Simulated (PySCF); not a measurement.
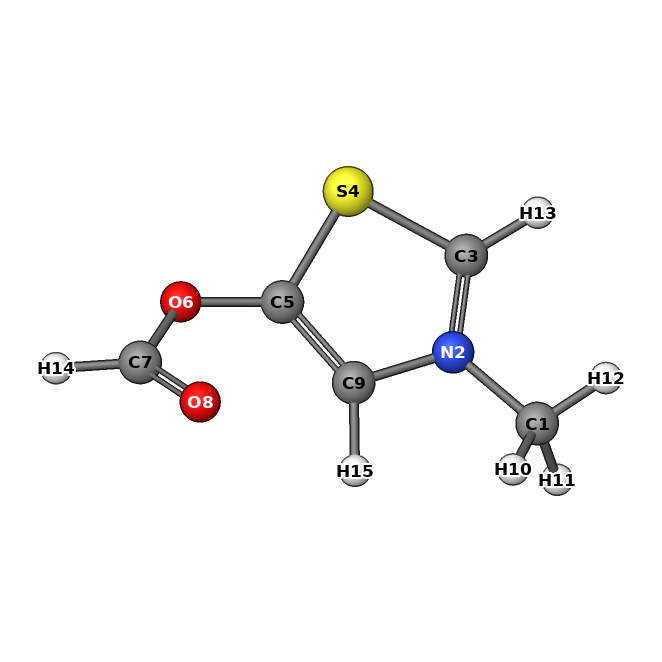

The questions are on isotropic NMR shieldings of the C atoms. Charge +1, singlet. Geometry: a frame of a GFN2-xTB molecular-dynamics simulation, not a minimum. Method: GIAO PBE0/pcSseg-1 NMR shielding, non-relativistic, gas phase (PySCF 2.14.0).

List the isotropic NMR shieldings of the C atoms.

| atom | σ (ppm) |
| --- | --- |
| C1 | 139.5 |
| C3 | 32.7 |
| C5 | 27.1 |
| C7 | 22.4 |
| C9 | 41.3 |

Time and hardware: the PBE0/pcSseg-1 NMR shielding run behind this (15 atoms in its input) took 22 s of wall time on one thread (processor not recorded).
